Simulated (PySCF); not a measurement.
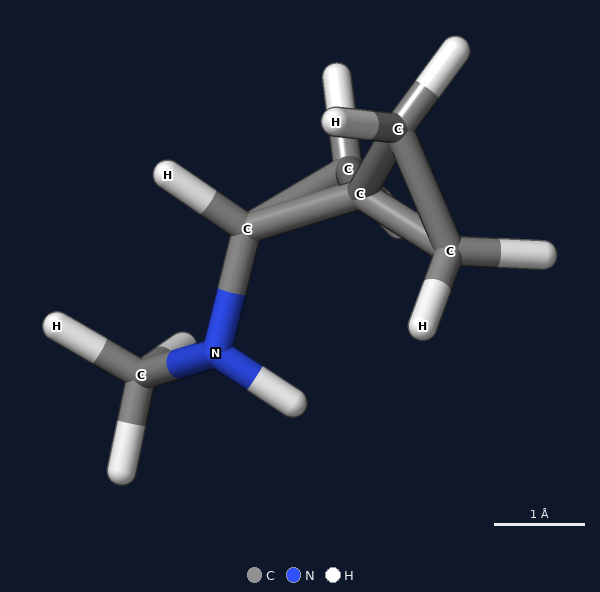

*The structure as given in the input (stick view, seen at a tilt).*

**Run report: C6H11N, NMR shielding calculation**

- system: C6H11N
- method: GIAO PBE0/pcSseg-1 NMR shielding, non-relativistic, gas phase (PySCF 2.14.0)

The geometry comes from this level: GFN2-xTB. Figures and captions count atoms from 1; the log counts them from 0 in places.

**Input file**
```
{"job": {"kind": "nmr", "xc": "PBE0", "basis": "pcSseg-1"}, "charge": 0, "multiplicity": 1}
C      2.673763     0.417959    -0.185919
N      1.288022     0.643548    -0.553959
C      0.363917     0.313806     0.485802
C     -0.075801    -1.125424     0.759960
C     -1.004040    -0.132604     0.163428
C     -1.921918    -0.074418    -0.995522
C     -2.389997     0.335039     0.383121
H      3.310303     0.697892    -1.023333
H      2.914147     1.057693     0.663500
H      2.891733    -0.622794     0.093474
H      1.059435     0.118691    -1.393304
H      0.501468     0.953597     1.352537
H      0.311626    -1.905454     0.117730
H     -0.228476    -1.438965     1.782815
H     -1.770798     0.700633    -1.733035
H     -2.298693    -1.000643    -1.406365
H     -2.555693     1.385148     0.575086
H     -3.077759    -0.317386     0.902328
```

The first line tells a small driver script what to run in PySCF; the rest is the geometry in Å.

Launch command:
```bash
OMP_NUM_THREADS=1 python <driver script> task.json out
```

**The program's output**
```
coarse grid: 14400 points
cycle   1  E = -289.4610532161  dE =  1.087e+00  |g| = 3.918e-01  |ddm| = 3.721e+00
cycle   2  E = -289.4608774663  dE =  1.757e-04  |g| = 4.147e-01  |ddm| = 8.099e-01
cycle   3  E = -289.5037811790  dE = -4.290e-02  |g| = 4.440e-02  |ddm| = 4.245e-01
cycle   4  E = -289.5040748443  dE = -2.937e-04  |g| = 2.323e-02  |ddm| = 5.459e-02
cycle   5  E = -289.5041883983  dE = -1.136e-04  |g| = 4.667e-03  |ddm| = 2.189e-02
cycle   6  E = -289.5041928556  dE = -4.457e-06  |g| = 1.024e-03  |ddm| = 6.138e-03
final grid: 137336 points
cycle   7  E = -289.5441151820  dE = -4.439e-05  |g| = 8.355e-03  |ddm| = 3.435e-02
cycle   8  E = -289.5441112097  dE =  3.972e-06  |g| = 9.354e-03  |ddm| = 1.658e-02
cycle   9  E = -289.5441334898  dE = -2.228e-05  |g| = 6.708e-04  |ddm| = 9.030e-03
cycle  10  E = -289.5441335820  dE = -9.225e-08  |g| = 2.043e-04  |ddm| = 7.367e-04
cycle  11  E = -289.5441335913  dE = -9.315e-09  |g| = 2.861e-05  |ddm| = 2.065e-04
cycle  12  E = -289.5441335915  dE = -1.564e-10  |g| = 1.071e-05  |ddm| = 3.703e-05
```

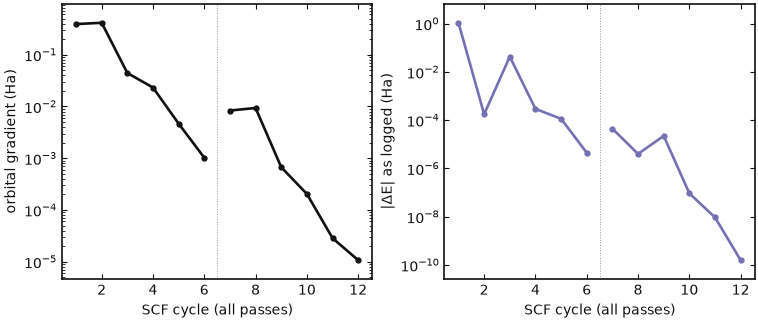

*Convergence of the self-consistent field: orbital gradient and size of the energy change against the SCF cycle. The dotted line marks the change from a coarse to the final integration grid.*

The first 6 cycles use a coarse grid, the final grid takes over at cycle 7, and the field converges after 12 cycles in all.

```
converged SCF energy = -289.5441335915

GIAO shielding tensors (ppm)
atom      isotropic    diamagn.    paramagn.     s11        s22        s33       span
  0 C      148.555     244.261     -95.706    123.956    136.352    185.359     61.403
  1 N      216.350     319.976    -103.627    169.185    209.004    270.861    101.676
  2 C      142.015     247.202    -105.187    106.221    126.631    193.192     86.971
  3 C      171.449     252.770     -81.321    143.556    162.499    208.293     64.738
  4 C      172.095     253.397     -81.302    113.674    196.812    205.799     92.125
  5 C      180.264     251.702     -71.439    153.805    176.282    210.704     56.899
  6 C      176.724     252.734     -76.010    149.409    173.993    206.771     57.362
  7 H       28.995      27.890       1.105     24.230     26.476     36.280     12.050
  8 H       29.247      28.694       0.553     25.120     26.901     35.721     10.601
  9 H       29.099      29.229      -0.130     24.448     27.671     35.177     10.729
 10 H       32.267      35.530      -3.262     22.306     34.296     40.199     17.893
 11 H       29.372      32.462      -3.090     22.946     28.769     36.400     13.455
 12 H       31.414      32.886      -1.472     26.475     28.616     39.149     12.674
 13 H       30.947      32.256      -1.310     25.171     27.339     40.330     15.158
 14 H       30.824      31.395      -0.571     25.242     27.563     39.667     14.425
 15 H       31.044      30.526       0.519     25.267     27.243     40.623     15.357
 16 H       30.855      31.121      -0.266     24.656     27.823     40.086     15.430
 17 H       30.930      30.411       0.519     24.995     27.367     40.428     15.433
```

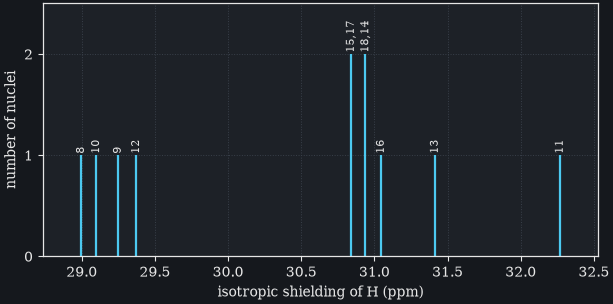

*Isotropic shieldings of the hydrogen nuclei in this fixed geometry, labelled by atom number; shielding grows to the right, so chemical shift grows to the left.*

The least shielded is H8 (29.0 ppm), the most shielded H11 (32.3 ppm).

**Summary**

- outcome: converged
- total energy: −289.544134 hartree
- HOMO: −6.06 eV
- LUMO: 1.68 eV
- dipole moment: 0.89 D
- isotropic shielding, C: 142.0 to 180.3 ppm
- isotropic shielding, N: 216.3 ppm
- isotropic shielding, H: 29.0 to 32.3 ppm
- hardware: 1 CPU thread, shared host
- wall time: 20 s
- peak memory: 0.85 GiB

Hardware: one thread of Arm Neoverse V2. The machine was shared with other jobs.
